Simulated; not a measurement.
Single-point calculation of Si

The run: single-point calculation of Si (slab, 2 atoms in the cell). Method and program: DFT, b3-lyp, plane waves, PAW, PAW set soft_1.

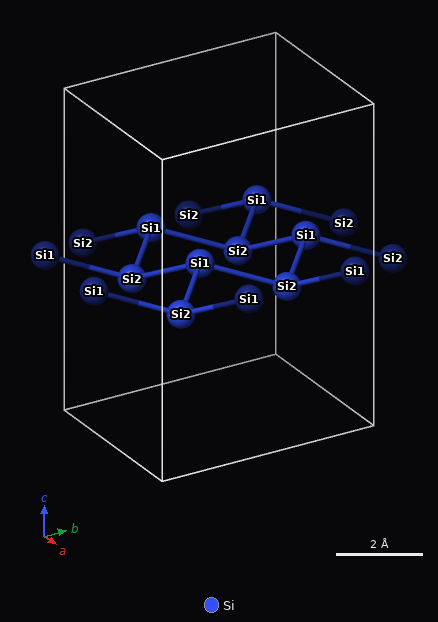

*The structure (ball-and-stick view of the 2 × 2 repeat of the cell, with the vacuum cut short, seen slightly off an axis; neighbours outside the cell are drawn fainter; atoms are numbered from 1 in the order of the input). An atom can appear more than once, as a periodic image.*

The input
```yaml
crystal:
  lattice:
    - [3.688, 0.0, 0.0]
    - [-1.844, 3.1939016892, 0.0]
    - [0.0, 0.0, 28.0]
  atoms:
    - { symbol: Si, position: [0.3333333333, 0.6666666667, 0.51275] }
    - { symbol: Si, position: [0.6666666667, 0.3333333333, 0.48725] }
  periodic: [true, true, false]
basis:
  ecutwfc: 420
kpoints:
  mp_grid: { grid: [15, 15, 1] }
hamiltonian:
  xc: b3-lyp
  pseudopotentials: { kind: paw, paw: { folder: soft_1 } }
scf:
  occupations: { method: gaussian, width: 0.1 }
  max_iter: 50
output:
  forces: true
  eigenvalues: true
  stress: true
```

Launch command:
```bash
dft run input.yaml --threads 1 --pin off --max-ram 3072MiB --backend cpu --events-out ev --progress --plain --runs-dir out
```

Log
```
Error: YAML parse error: error: line 15 column 7: hamiltonian.xc: unknown variant `b3-lyp`, expected one of `lda`, `lda-pw`, `pw92`, `pbe`, `pbesol`, `rpbe`, `revpbe`, `blyp`, `pbe0`, `revpbe0`, `b3lyp`, `b3lyp5`, `hse06`, `wpbeh`, `hiss`, `lc_wpbe`, `cam_b3lyp`, `hf`, `r2scan`, `r2scanh`, `r2scan0`, `r2scan50`
  --> <input>:15:7
   |
13 |   mp_grid: { grid: [15, 15, 1] }
14 | hamiltonian:
15 |   xc: b3-lyp
   |       ^ hamiltonian.xc: unknown variant `b3-lyp`, expected one of `lda`, `lda-pw`, `pw92`, `pbe`, `pbesol`, `rpbe`, `revpbe`, `blyp`, `pbe0`, `revpbe0`, `b3lyp`, `b3lyp5`, `hse06`, `wpbeh`, `hiss`, `lc_wpbe`, `cam_b3lyp`, `hf`, `r2scan`, `r2scanh`, `r2scan0`, `r2scan50`
16 |   pseudopotentials: { kind: paw, paw: { folder: soft_1 } }
17 | scf:
   |
```

Outcome

- outcome: refused by the program
- hardware: 1 thread of Arm Neoverse V1, 24 GiB of memory available, shared host

Diagnosis

A setting was made wrong on purpose: an unknown functional (`hamiltonian.xc`). The program refused the input: “YAML parse error: error: line 15 column 7: hamiltonian.xc: unknown variant `b3-lyp`, expected one of `lda`, `lda-pw`, `pw92`, `pbe`, `pbesol`, `rpbe`, `revpbe`, `blyp`, `pbe0`, `revpbe0`, `b3lyp`, `b3lyp5`, `hse06`, `wpbeh`, `hiss`, `lc_wpbe`, `cam_b3lyp`, `hf`, `r2scan`, `r2scanh`, `r2scan0`, `r2scan50` …”

The run behind this (2 atoms in its input) lasted 0.02 s of wall time on one thread of Arm Neoverse V1. The machine was shared with other jobs. The program was a development build.
